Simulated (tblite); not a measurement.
# Saddle-point search, with input and output: C4H9B

- system: C4H9B, SMILES BCC(=C)C
- method: GFN2-xTB saddle search (eigenvector following) and harmonic vibrations, gas phase (tblite 0.8.0)

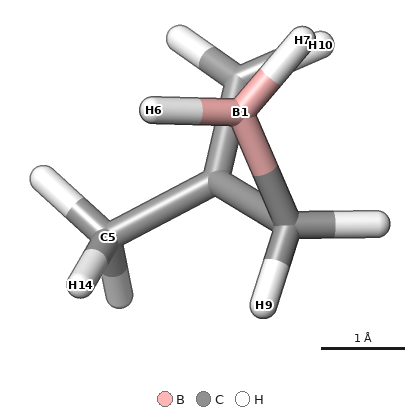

Fig. 1: The input geometry (stick view, seen at a tilt; atoms are numbered from 1 in the order of the input). Bond lengths as drawn: B–C 1.60 Å, B–H 1.17 Å, C–C 1.35 to 1.50 Å and C–H 1.07 to 1.09 Å.

### Input file
```
{"job": {"xc": "GFN2-xTB", "basis": "xTB", "kind": "saddle"}, "charge": 0, "multiplicity": 1}
B      1.397630     0.481424     0.130116
C      0.812610    -0.585207    -0.909783
C     -0.367837    -0.052370    -0.205494
C     -0.636783     1.272400    -0.294260
C     -1.083220    -0.928188     0.776627
H      1.589597     0.191948     1.251254
H      1.909045     1.441203    -0.301219
H      0.898832    -0.310577    -1.954421
H      0.957161    -1.649799    -0.773013
H     -0.270694     1.881758    -1.099883
H     -1.378251     1.729073     0.343477
H     -1.476435    -0.355799     1.613866
H     -1.921692    -1.405666     0.267485
H     -0.429964    -1.710198     1.155246
```

The first line tells a small driver script what to run in tblite; the rest is the geometry in Å.

Launched with:
```bash
OMP_NUM_THREADS=1 python <driver script> task.json out
```

### The program's output
```
step      E/eV     max force
  0    -390.20841   0.0538
  1    -390.21007   0.1420
  2    -390.20904   0.0436
  3    -390.21052   0.0663
  4    -390.21158   0.1068
  5    -390.21244   0.0373
  6    -390.21285   0.0296
  7    -390.21290   0.0054
  8    -390.21292   0.0024
lowest wavenumbers (cm-1): -145.7 127.5 230.7 374.8 413.1 492.8
```

### Trajectory as extended XYZ (Å, eV, eV/Å), 8 of the 9 frames kept, from step=0 to step=8
```
14
Properties=species:S:1:pos:R:3:forces:R:3 step=0 energy=-390.20841
B     1.3976    0.4814    0.1301   -0.0030   0.0470   0.0260
C     0.8126   -0.5852   -0.9098    0.0020  -0.0140  -0.0160
C    -0.3678   -0.0524   -0.2055    0.0040  -0.0180  -0.0140
C    -0.6368    1.2724   -0.2943    0.0360  -0.0210   0.0080
C    -1.0832   -0.9282    0.7766   -0.0040   0.0080  -0.0010
H     1.5896    0.1919    1.2513   -0.0120  -0.0090  -0.0200
H     1.9090    1.4412   -0.3012   -0.0180  -0.0070   0.0110
H     0.8988   -0.3106   -1.9544   -0.0060  -0.0130   0.0070
H     0.9572   -1.6498   -0.7730    0.0020   0.0080  -0.0280
H    -0.2707    1.8818   -1.0999    0.0020  -0.0030   0.0060
H    -1.3783    1.7291    0.3435    0.0070   0.0130   0.0010
H    -1.4764   -0.3558    1.6139   -0.0150   0.0090   0.0090
H    -1.9217   -1.4057    0.2675    0.0010  -0.0180   0.0040
H    -0.4300   -1.7102    1.1552    0.0040   0.0170   0.0060
14
Properties=species:S:1:pos:R:3:forces:R:3 step=1 energy=-390.21007
B     1.4243    0.4584    0.1251    0.0030   0.0130  -0.0010
C     0.8044   -0.5794   -0.9166    0.0010  -0.0030   0.0010
C    -0.3714   -0.0409   -0.1995   -0.0060  -0.0190  -0.0030
C    -0.6481    1.2787   -0.2923    0.0130   0.0070  -0.0020
C    -1.0829   -0.9215    0.7812   -0.0510  -0.0640   0.0430
H     1.6147    0.1502    1.2407   -0.0010  -0.0020  -0.0090
H     1.9218    1.4329   -0.2878   -0.0040  -0.0080   0.0040
H     0.8758   -0.2991   -1.9610   -0.0010  -0.0020   0.0060
H     0.9329   -1.6481   -0.7951   -0.0020   0.0090  -0.0060
H    -0.2621    1.8922   -1.0857   -0.0040  -0.0040   0.0080
H    -1.3933    1.7375    0.3394    0.0030   0.0030   0.0010
H    -1.5536   -0.3392    1.5758    0.0400  -0.0770  -0.0830
H    -1.8648   -1.4762    0.2514    0.1020   0.0580   0.0800
H    -0.3977   -1.6455    1.2243   -0.0920   0.0890  -0.0390
14
Properties=species:S:1:pos:R:3:forces:R:3 step=2 energy=-390.20904
B     1.4138    0.4679    0.1299   -0.0020   0.0200   0.0110
C     0.8109   -0.5808   -0.9129   -0.0010  -0.0060  -0.0080
C    -0.3694   -0.0469   -0.2031    0.0010  -0.0040  -0.0050
C    -0.6468    1.2736   -0.2983    0.0150  -0.0080   0.0050
C    -1.0821   -0.9238    0.7803    0.0130   0.0200  -0.0130
H     1.6025    0.1652    1.2474   -0.0050  -0.0030  -0.0080
H     1.9143    1.4392   -0.2869   -0.0070  -0.0040   0.0030
H     0.8890   -0.3019   -1.9571   -0.0030  -0.0050   0.0020
H     0.9475   -1.6477   -0.7864    0.0000   0.0020  -0.0110
H    -0.2671    1.8846   -1.0964    0.0010  -0.0010   0.0030
H    -1.3944    1.7312    0.3317    0.0080   0.0050   0.0030
H    -1.5006   -0.3480    1.6018   -0.0230   0.0260   0.0250
H    -1.9004   -1.4298    0.2684   -0.0240  -0.0290  -0.0220
H    -0.4172   -1.6829    1.1815    0.0280  -0.0130   0.0170
14
Properties=species:S:1:pos:R:3:forces:R:3 step=3 energy=-390.21052
B     1.4248    0.4578    0.1265   -0.0030   0.0010  -0.0010
C     0.8054   -0.5786   -0.9166    0.0000  -0.0010   0.0000
C    -0.3717   -0.0416   -0.2003   -0.0010  -0.0070  -0.0010
C    -0.6495    1.2776   -0.2948    0.0050   0.0020   0.0020
C    -1.0826   -0.9210    0.7820   -0.0240  -0.0310   0.0210
H     1.6144    0.1467    1.2413   -0.0010   0.0000  -0.0030
H     1.9211    1.4336   -0.2834    0.0000  -0.0010  -0.0010
H     0.8771   -0.2967   -1.9606   -0.0010  -0.0010   0.0010
H     0.9345   -1.6472   -0.7971   -0.0010   0.0020  -0.0020
H    -0.2629    1.8905   -1.0881    0.0010   0.0000   0.0020
H    -1.3965    1.7365    0.3346    0.0030   0.0030   0.0040
H    -1.5464   -0.3395    1.5786    0.0140  -0.0370  -0.0430
H    -1.8679   -1.4711    0.2572    0.0510   0.0240   0.0350
H    -0.3999   -1.6469    1.2207   -0.0430   0.0450  -0.0150
14
Properties=species:S:1:pos:R:3:forces:R:3 step=5 energy=-390.21244
B     1.4291    0.4533    0.1175    0.0000   0.0000  -0.0010
C     0.7956   -0.5792   -0.9210   -0.0010   0.0010   0.0000
C    -0.3749   -0.0375   -0.1970   -0.0020  -0.0010   0.0000
C    -0.6417    1.2846   -0.2801    0.0020   0.0010  -0.0010
C    -1.0866   -0.9212    0.7803   -0.0150  -0.0140   0.0130
H     1.6256    0.1405    1.2304    0.0000  -0.0020   0.0000
H     1.9293    1.4256   -0.2959    0.0000  -0.0010   0.0000
H     0.8615   -0.2979   -1.9654    0.0000   0.0010   0.0000
H     0.9188   -1.6487   -0.8027    0.0000   0.0000  -0.0010
H    -0.2544    1.9005   -1.0708   -0.0010  -0.0010   0.0020
H    -1.3813    1.7454    0.3568    0.0010  -0.0010   0.0000
H    -1.6174   -0.3410    1.5339    0.0120  -0.0210  -0.0240
H    -1.8141   -1.5298    0.2391    0.0270   0.0150   0.0210
H    -0.3895   -1.5947    1.2749   -0.0230   0.0210  -0.0100
14
Properties=species:S:1:pos:R:3:forces:R:3 step=6 energy=-390.21285
B     1.4271    0.4514    0.1138    0.0000   0.0000   0.0000
C     0.7900   -0.5797   -0.9247    0.0000   0.0010   0.0000
C    -0.3767   -0.0365   -0.1967   -0.0010   0.0010   0.0000
C    -0.6354    1.2880   -0.2724    0.0000  -0.0020   0.0000
C    -1.0880   -0.9211    0.7798   -0.0100  -0.0130   0.0100
H     1.6266    0.1367    1.2257    0.0000   0.0000   0.0000
H     1.9321    1.4207   -0.3010    0.0000   0.0000   0.0000
H     0.8544   -0.2967   -1.9687    0.0000   0.0000   0.0000
H     0.9113   -1.6497   -0.8083    0.0000   0.0000   0.0000
H    -0.2502    1.9046   -1.0635    0.0000   0.0000   0.0000
H    -1.3697    1.7501    0.3697    0.0010  -0.0010   0.0000
H    -1.6526   -0.3419    1.5089    0.0120  -0.0170  -0.0170
H    -1.7841   -1.5607    0.2334    0.0190   0.0150   0.0170
H    -0.3849   -1.5652    1.3040   -0.0200   0.0160  -0.0110
14
Properties=species:S:1:pos:R:3:forces:R:3 step=7 energy=-390.21290
B     1.4268    0.4512    0.1131    0.0000   0.0000   0.0000
C     0.7891   -0.5798   -0.9253    0.0000   0.0000   0.0000
C    -0.3770   -0.0364   -0.1966    0.0000   0.0000   0.0000
C    -0.6343    1.2885   -0.2711    0.0000   0.0000   0.0000
C    -1.0884   -0.9212    0.7796   -0.0020  -0.0020   0.0020
H     1.6270    0.1362    1.2248    0.0000   0.0000   0.0000
H     1.9325    1.4200   -0.3020    0.0000   0.0000   0.0000
H     0.8533   -0.2966   -1.9692    0.0000   0.0000   0.0000
H     0.9101   -1.6498   -0.8091    0.0000   0.0000   0.0000
H    -0.2494    1.9053   -1.0621    0.0000   0.0000   0.0000
H    -1.3678    1.7507    0.3719    0.0000   0.0000   0.0000
H    -1.6581   -0.3428    1.5043    0.0020  -0.0030  -0.0030
H    -1.7788   -1.5653    0.2331    0.0040   0.0020   0.0030
H    -0.3851   -1.5601    1.3086   -0.0040   0.0030  -0.0020
14
Properties=species:S:1:pos:R:3:forces:R:3 step=8 energy=-390.21292
B     1.4259    0.4512    0.1125    0.0000   0.0000   0.0000
C     0.7879   -0.5800   -0.9261    0.0000   0.0000   0.0000
C    -0.3773   -0.0364   -0.1967    0.0000   0.0000   0.0000
C    -0.6327    1.2891   -0.2695    0.0000   0.0000   0.0000
C    -1.0887   -0.9212    0.7795   -0.0010  -0.0010   0.0010
H     1.6268    0.1358    1.2239    0.0000   0.0000   0.0000
H     1.9328    1.4191   -0.3031    0.0000   0.0000   0.0000
H     0.8520   -0.2964   -1.9700    0.0000   0.0000   0.0000
H     0.9089   -1.6500   -0.8103    0.0000   0.0000   0.0000
H    -0.2485    1.9060   -1.0607    0.0000   0.0000   0.0000
H    -1.3649    1.7516    0.3747    0.0000   0.0000   0.0000
H    -1.6647   -0.3432    1.4993    0.0010  -0.0010  -0.0010
H    -1.7730   -1.5712    0.2323    0.0010   0.0010   0.0010
H    -0.3846   -1.5544    1.3141   -0.0020   0.0010  -0.0010
```

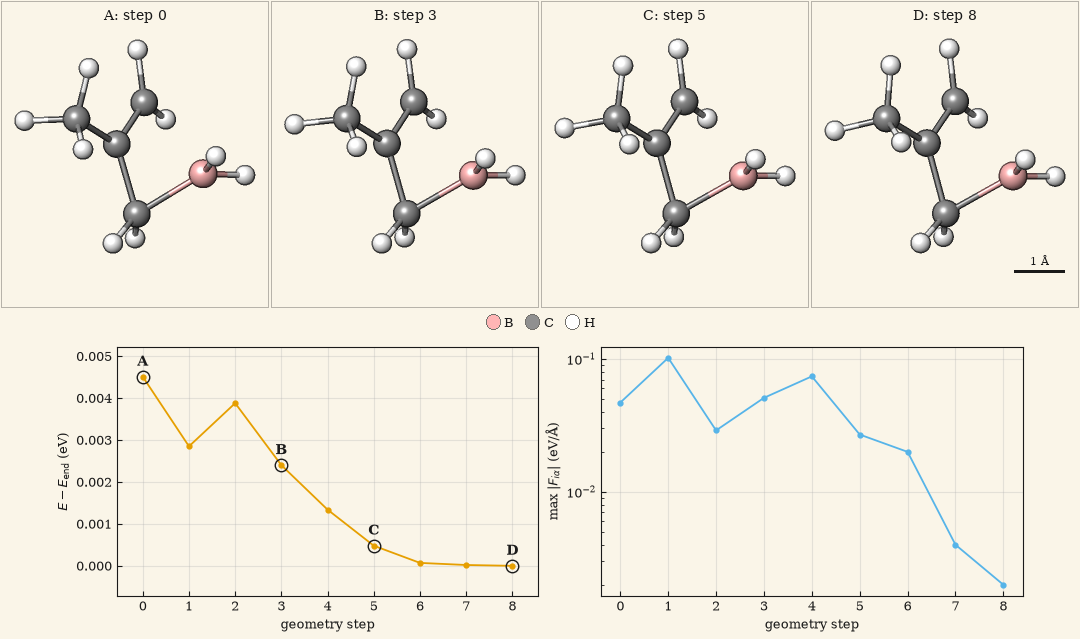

Fig. 2: Frames of the saddle-point search (ball-and-stick view, seen at a tilt) above the curves, on which the letters mark them (steps are counted from 0).

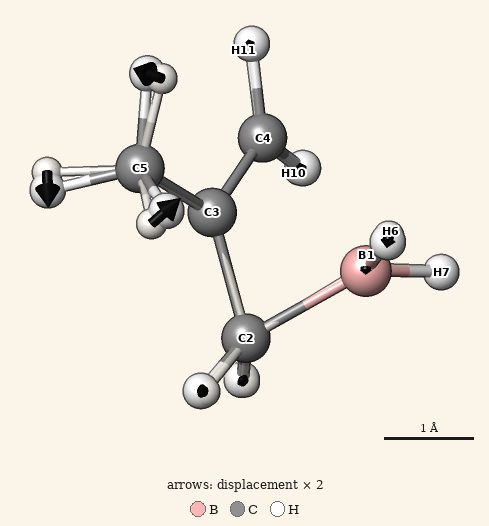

Fig. 3: Start (faint) and end (solid) with the displacements as black arrows, magnified 2 times (ball-and-stick view, seen at a tilt). The two geometries are laid on each other by the best rigid fit. The energy falls by 0.005 eV in 8 geometry steps. The largest force component goes from 0.047 to 0.002 eV/Å. The largest moves after the best rigid fit, 0.23 Å, are those of H13 and H14. Largest moves by element: H 0.23 Å, B 0.04 Å, C 0.03 Å. Among the contacts that change: C2–C3 1.474 → 1.478 Å. (Atoms are counted from 1 in the order of the input.)

### Results in brief

```csv
quantity,value
outcome,converged
total energy,−390.2129 eV
point group,C1
hardware,"1 CPU thread, shared host"
wall time,1.6 s
peak memory,0.19 GiB
```

Hardware: one thread of Arm Neoverse V1. The machine was shared with other jobs.
